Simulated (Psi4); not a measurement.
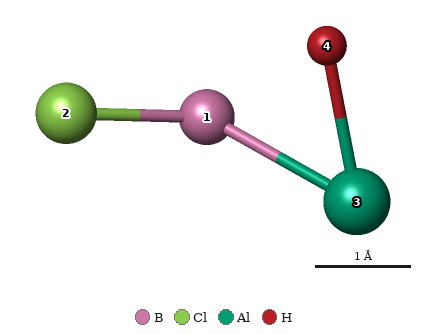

The structure (ball-and-stick view, seen at a tilt; atoms are numbered from 1 in the order of the input). Sticks mark near contacts. Bond lengths as drawn: Al–B 2.06 Å, Al–H 1.70 Å and B–Cl 1.63 Å.

Run report: AlBHCl, interaction calculation (part 1 of 2)

The run: interaction calculation of AlBHCl. Method and program: SVWN-RPA/def2-TZVPPD, RKS (Psi4 1.11).

The geometry comes from this level: GFN2-xTB.

### What the program printed
```
Psi4 1.11 release

  //>>>>>>>>>>>>>>>>>>>>>>>>>>>>>>>>>>>//
  //   ManyBody Setup: N-Body Levels 2 //
  //<<<<<<<<<<<<<<<<<<<<<<<<<<<<<<<<<<<//

    Model chemistry "(auto)" (§A):          5
        Number of 1-body computations:      4 (nocp: 2, cp: 2, vmfc_compute: 0)
        Number of 2-body computations:      1 (nocp: 1, cp: 1, vmfc_compute: 0)

    -----------------------------------------------------------------------
                               Psi4 1.11 release

    h
    h
    h

    -----------------------------------------------------------------------

    Memory:     1.5 GiB
    Threads:    1
                ecpint, einsums, f̶o̶r̶t̶e̶, gauxc, gcp, g̶d̶m̶a̶, geometric, g̶p̶u̶_̶d̶f̶c̶c̶,
                i̶n̶t̶e̶g̶r̶a̶t̶o̶r̶x̶x̶, i̶p̶i̶, libefp, m̶d̶i̶, m̶p̶2̶d̶, m̶r̶c̶c̶, ooo,
                o̶p̶e̶n̶f̶e̶r̶m̶i̶o̶n̶p̶s̶i̶4̶, pcmsolver, p̶s̶i̶4̶f̶o̶c̶k̶c̶i̶, p̶s̶i̶x̶a̶s̶,
                p̶y̶e̶i̶n̶s̶u̶m̶s̶, r̶e̶s̶p̶, s̶i̶m̶i̶n̶t̶, s̶n̶s̶m̶p̶2̶,
                v̶2̶r̶d̶m̶_̶c̶a̶s̶s̶c̶f̶

   => Loading Basis Set <=

    Name: DEF2-TZVPPD
    Role: ORBITAL
    Keyword: BASIS

         ---------------------------------------------------------
                                   SCF
                              RKS Reference
                        1 Threads,   1525 MiB Core
         ---------------------------------------------------------

  ==> Geometry <==

    Molecular point group: c1
    Full point group: C1

    Geometry (in Bohr), charge = 0, multiplicity = 1:

       Center              X                  Y                   Z               Mass
    ------------   -----------------  -----------------  -----------------  -----------------
         B            1.403877538603     0.611420887892     0.180449947720    11.009305360000
         CL           1.302040197702    -0.012283219816     3.189196295629    34.968852682000

  Running in c1 symmetry.

  Rotational constants: A =      2.92676  B =      0.14314  C =      0.13647 [cm^-1]
  Rotational constants: A =  87742.11589  B =   4291.29215  C =   4091.19972 [MHz]
  Nuclear repulsion =   27.647675647529528

  Charge       = 0
  Multiplicity = 1
  Electrons    = 22
  Nalpha       = 11
  Nbeta        = 11

  ==> Algorithm <==

  SCF Algorithm Type is DF.
  DIIS enabled.
  MOM disabled.
  Fractional occupation disabled.
  Guess Type is SAD.
  Energy threshold   = 1.00e-06
  Density threshold  = 1.00e-06
  Integral threshold = 1.00e-12

  ==> Primary Basis <==

  Basis Set: DEF2-TZVPPD
    Blend: DEF2-TZVPPD
    Number of shells: 30
    Number of basis functions: 88
    Number of Cartesian functions: 101
    Spherical Harmonics?: true
    Max angular momentum: 3

  ==> DFT Potential <==

   => LibXC <=

    Version 7.1.2

   => Composite Functional: SVWN <=

    Slater exchange
    Vosko, Wilk & Nusair (VWN5_RPA)

    Deriv               =              1
    GGA                 =          FALSE
    Meta                =          FALSE

    Exchange Hybrid     =          FALSE
    MP2 Hybrid          =          FALSE

   => Exchange Functionals <=

    1.0000         XC_LDA_X

   => Correlation Functionals <=

    1.0000   XC_LDA_C_VWN_RPA

   => LibXC Density Thresholds  <==

    XC_LDA_C_VWN_RPA:  1.00E-15
    XC_LDA_X:  1.00E-15

   => Molecular Quadrature <=

    Radial Scheme          =       TREUTLER
    Pruning Scheme         =           NONE
    Nuclear Scheme         =       TREUTLER

    Blocking Scheme        =         OCTREE
    BS radius alpha        =              1
    Pruning alpha          =              1
    Radial Points          =             75
    Spherical Points       =            302
    Total Points           =          44335
    Total Blocks           =            409
    Max Points             =            255
    Max Functions          =             88
    Weights Tolerance      =       1.00E-15

   => Loading Basis Set <=

    Name: (DEF2-TZVPPD AUX)
    Role: JKFIT
    Keyword: DF_BASIS_SCF

  ==> Integral Setup <==

  DFHelper Memory: AOs need 0.014 GiB; user supplied 1.093 GiB.
  SCF_SUBTYPE=INCORE selected. In-core MEM_DF algorithm will be used.
  Using in-core AOs.

  ==> MemDFJK: Density-Fitted J/K Matrices <==

    J tasked:                   Yes
    K tasked:                    No
    wK tasked:                   No
    Memory [MiB]:              1119
    Algorithm:                 Core
    Schwarz Cutoff:           1E-12
    Mask sparsity (%):       0.1808
    Fitting Condition:        1E-10

   => Auxiliary Basis Set <=

  Basis Set: (DEF2-TZVPPD AUX)
    Blend: DEF2-UNIVERSAL-JKFIT
    Number of shells: 63
    Number of basis functions: 203
    Number of Cartesian functions: 244
    Spherical Harmonics?: true
    Max angular momentum: 4

  Cached 100.0% of DFT collocation blocks in 0.024 [GiB].

  Minimum eigenvalue in the overlap matrix is 3.8427910367E-04.
  Reciprocal condition number of the overlap matrix is 7.2456504261E-05.
    Using symmetric orthogonalization.

  ==> Pre-Iterations <==

  SCF Guess: Superposition of Atomic Densities via on-the-fly atomic UHF (no occupation information).

   -------------------------
    Irrep   Nso     Nmo
   -------------------------
     A         88      88
   -------------------------
    Total      88      88
   -------------------------

  ==> Iterations <==

                           Total Energy        Delta E     RMS |[F,P]|

   @DF-RKS iter SAD:  -483.51180156828605   -4.83512e+02   0.00000e+00
   @DF-RKS iter   1:  -483.55113148532593   -3.93299e-02   5.31532e-03 DIIS/ADIIS
   @DF-RKS iter   2:  -483.35327474399196    1.97857e-01   7.81519e-03 DIIS/ADIIS
   @DF-RKS iter   3:  -483.66081337613434   -3.07539e-01   1.69460e-03 DIIS/ADIIS
   @DF-RKS iter   4:  -483.66871814117303   -7.90477e-03   5.28190e-04 DIIS/ADIIS
   @DF-RKS iter   5:  -483.66964550625607   -9.27365e-04   1.35257e-04 DIIS/ADIIS
   @DF-RKS iter   6:  -483.66972783021282   -8.23240e-05   9.29996e-06 DIIS
   @DF-RKS iter   7:  -483.66972835329523   -5.23082e-07   5.73959e-07 DIIS
  Energy and wave function converged.

  ==> Post-Iterations <==

   Electrons on quadrature grid:
      Ntotal   =   22.0000005594 ; deviation = 5.594e-07

    Orbital Energies [Eh]
    ---------------------

    Doubly Occupied:

       1A   -100.381066     2A     -9.221657     3A     -7.074963
       4A     -7.072724     5A     -7.072724     6A     -6.545006
       7A     -0.859034     8A     -0.504422     9A     -0.396441
      10A     -0.396441    11A     -0.237114

    Virtual:

      12A     -0.125817    13A     -0.125817    14A     -0.016423
      15A      0.005025    16A      0.021100    17A      0.021100
      18A      0.058246    19A      0.069498    20A      0.069498
      21A      0.077202    22A      0.123330    23A      0.123330
      24A      0.153882    25A      0.174596    26A      0.174596
      27A      0.180323    28A      0.180323    29A      0.194597
      30A      0.194597    31A      0.201050    32A      0.223909
      33A      0.334841    34A      0.425714    35A      0.425714
      36A      0.433603    37A      0.433603    38A      0.494008
      39A      0.535072    40A      0.535073    41A      0.539079
      42A      0.539079    43A      0.606382    44A      0.669114
      45A      0.669114    46A      0.785033    47A      0.858841
      48A      0.891658    49A      0.891658    50A      1.027384
      51A      1.163070    52A      1.520691    53A      1.520691
      54A      1.594855    55A      1.594855    56A      1.633455
      57A      1.633455    58A      1.736293    59A      1.736297
      60A      1.757409    61A      1.775548    62A      1.775548
      63A      1.801687    64A      1.801689    65A      1.946561
      66A      1.948306    67A      1.948306    68A      2.022554
      69A      2.022554    70A      2.208792    71A      2.208792
      72A      2.260737    73A      2.260738    74A      2.323064
      75A      2.630185    76A      2.902594    77A      2.902594
      78A      3.211737    79A      7.893490    80A      7.893493
      81A      7.937245    82A      7.937245    83A      8.074722
      84A     10.557884    85A     10.557884    86A     10.936181
      87A     13.658781    88A     25.217563

    Final Occupation by Irrep:
              A
    DOCC [    11 ]
    NA   [    11 ]
    NB   [    11 ]

  @DF-RKS Final Energy:  -483.66972835329523

   => Energetics <=

    Nuclear Repulsion Energy =             27.6476756475295282
    One-Electron Energy =                -722.0380285746801974
    Two-Electron Energy =                 241.5794280223722410
    DFT Exchange-Correlation Energy =     -30.8588034485168095
    Empirical Dispersion Energy =           0.0000000000000000
    VV10 Nonlocal Energy =                  0.0000000000000000
    Total Energy =                       -483.6697283532952270

Computation Completed

Properties will be evaluated at   0.000000,   0.000000,   0.000000 [a0]

Properties computed using the SCF density matrix

 Multipole Moments:

 ------------------------------------------------------------------------------------
     Multipole            Electronic (a.u.)      Nuclear  (a.u.)        Total (a.u.)
 ------------------------------------------------------------------------------------

 L = 1.  Multiply by 2.5417464519 to convert [e a0] to [Debye]
 Dipole X            :        -29.1841642           29.1540711           -0.0300931
 Dipole Y            :         -3.0325944            2.8482897           -0.1843047
 Dipole Z            :        -54.2295009           55.1185868            0.8890859
 Magnitude           :                                                    0.9084864

 ------------------------------------------------------------------------------------

	total time  =          1 seconds =       0.02 minutes

    Psi4 run time: 0:00:01.60

    -----------------------------------------------------------------------
                               Psi4 1.11 release

    h
    h
    h

    -----------------------------------------------------------------------

    Memory:     1.5 GiB
    Threads:    1
                ecpint, einsums, f̶o̶r̶t̶e̶, gauxc, gcp, g̶d̶m̶a̶, geometric, g̶p̶u̶_̶d̶f̶c̶c̶,
                i̶n̶t̶e̶g̶r̶a̶t̶o̶r̶x̶x̶, i̶p̶i̶, libefp, m̶d̶i̶, m̶p̶2̶d̶, m̶r̶c̶c̶, ooo,
                o̶p̶e̶n̶f̶e̶r̶m̶i̶o̶n̶p̶s̶i̶4̶, pcmsolver, p̶s̶i̶4̶f̶o̶c̶k̶c̶i̶, p̶s̶i̶x̶a̶s̶,
                p̶y̶e̶i̶n̶s̶u̶m̶s̶, r̶e̶s̶p̶, s̶i̶m̶i̶n̶t̶, s̶n̶s̶m̶p̶2̶,
                v̶2̶r̶d̶m̶_̶c̶a̶s̶s̶c̶f̶

  ==> Geometry <==

    Molecular point group: c1
    Full point group: C1

    Geometry (in Bohr), charge = 0, multiplicity = 1:

       Center              X                  Y                   Z               Mass
    ------------   -----------------  -----------------  -----------------  -----------------
         AL          -1.877253933030     1.212297104004    -1.834602814378    26.981538530000
         H           -0.828682700536    -1.811415874819    -1.535043428971     1.007825032230

  Running in c1 symmetry.

  Rotational constants: A =     10.40082  B =      0.26621  C =      0.25956 [cm^-1]
  Rotational constants: A = 311808.74196  B =   7980.69449  C =   7781.52755 [MHz]
  Nuclear repulsion =    4.044357350768991

  Charge       = 0
  Multiplicity = 1
  Electrons    = 14
  Nalpha       = 7
  Nbeta        = 7

  ==> Primary Basis <==

  Basis Set: DEF2-TZVPPD
    Blend: DEF2-TZVPPD
    Number of shells: 23
    Number of basis functions: 65
    Number of Cartesian functions: 73
    Spherical Harmonics?: true
    Max angular momentum: 3

   => Molecular Quadrature <=

    Radial Scheme          =       TREUTLER
    Pruning Scheme         =           NONE
    Nuclear Scheme         =       TREUTLER

    Blocking Scheme        =         OCTREE
    BS radius alpha        =              1
    Pruning alpha          =              1
    Radial Points          =             75
    Spherical Points       =            302
    Total Points           =          44273
    Total Blocks           =            405
    Max Points             =            255
    Max Functions          =             65
    Weights Tolerance      =       1.00E-15

  ==> Integral Setup <==

  DFHelper Memory: AOs need 0.006 GiB; user supplied 1.099 GiB.
  SCF_SUBTYPE=INCORE selected. In-core MEM_DF algorithm will be used.
  Using in-core AOs.

  ==> MemDFJK: Density-Fitted J/K Matrices <==

    J tasked:                   Yes
    K tasked:                    No
    wK tasked:                   No
    Memory [MiB]:              1124
    Algorithm:                 Core
    Schwarz Cutoff:           1E-12
    Mask sparsity (%):       0.0000
    Fitting Condition:        1E-10

   => Auxiliary Basis Set <=

  Basis Set: (DEF2-TZVPPD AUX)
    Blend: DEF2-UNIVERSAL-JKFIT
    Number of shells: 44
    Number of basis functions: 146
    Number of Cartesian functions: 175
    Spherical Harmonics?: true
    Max angular momentum: 4

  Cached 100.0% of DFT collocation blocks in 0.019 [GiB].

  Minimum eigenvalue in the overlap matrix is 4.2244148310E-03.
  Reciprocal condition number of the overlap matrix is 9.8916440304E-04.
    Using symmetric orthogonalization.

  ==> Pre-Iterations <==

  SCF Guess: Superposition of Atomic Densities via on-the-fly atomic UHF (no occupation information).

   -------------------------
    Irrep   Nso     Nmo
   -------------------------
     A         65      65
   -------------------------
    Total      65      65
   -------------------------

  ==> Iterations <==

                           Total Energy        Delta E     RMS |[F,P]|

   @DF-RKS iter SAD:  -241.86553200126113   -2.41866e+02   0.00000e+00
   @DF-RKS iter   1:  -242.15474865083789   -2.89217e-01   4.08808e-03 DIIS/ADIIS
   @DF-RKS iter   2:  -242.17353726269110   -1.87886e-02   2.99508e-03 DIIS/ADIIS
   @DF-RKS iter   3:  -242.19062198814299   -1.70847e-02   2.93857e-04 DIIS/ADIIS
   @DF-RKS iter   4:  -242.19097697724362   -3.54989e-04   1.11561e-04 DIIS/ADIIS
   @DF-RKS iter   5:  -242.19102146875227   -4.44915e-05   9.94954e-06 DIIS
   @DF-RKS iter   6:  -242.19102192261821   -4.53866e-07   1.09650e-06 DIIS
   @DF-RKS iter   7:  -242.19102192940940   -6.79120e-09   1.05186e-07 DIIS
  Energy and wave function converged.

  ==> Post-Iterations <==

   Electrons on quadrature grid:
      Ntotal   =   13.9999992795 ; deviation = -7.205e-07

    Final Occupation by Irrep:
              A
    DOCC [     7 ]
    NA   [     7 ]
    NB   [     7 ]

  @DF-RKS Final Energy:  -242.19102192940940

   => Energetics <=

    Nuclear Repulsion Energy =              4.0443573507689905
    One-Electron Energy =                -345.4217691917863817
    Two-Electron Energy =                 117.3099145144664561
    DFT Exchange-Correlation Energy =     -18.1235246028584633
    Empirical Dispersion Energy =           0.0000000000000000
    VV10 Nonlocal Energy =                  0.0000000000000000
    Total Energy =                       -242.1910219294094020

Computation Completed

Properties will be evaluated at   0.000000,   0.000000,   0.000000 [a0]

Properties computed using the SCF density matrix

 Multipole Moments:

 ------------------------------------------------------------------------------------
     Multipole            Electronic (a.u.)      Nuclear  (a.u.)        Total (a.u.)
 ------------------------------------------------------------------------------------

 L = 1.  Multiply by 2.5417464519 to convert [e a0] to [Debye]
 Dipole X            :         25.1920502          -25.2329838           -0.0409336
 Dipole Y            :        -13.8304081           13.9484465            0.1180384
 Dipole Z            :         25.3731859          -25.3848800           -0.0116941
 Magnitude           :                                                    0.1254806

 ------------------------------------------------------------------------------------

	total time  =          1 seconds =       0.02 minutes

    Psi4 run time: 0:00:00.78

    -----------------------------------------------------------------------
                               Psi4 1.11 release

    h
    h
    h

    -----------------------------------------------------------------------
```

The Psi4 run behind this (4 atoms in its input) took 20 s on one thread of AMD EPYC 7R43 (Zen 3). The host was shared, so the time is rough.
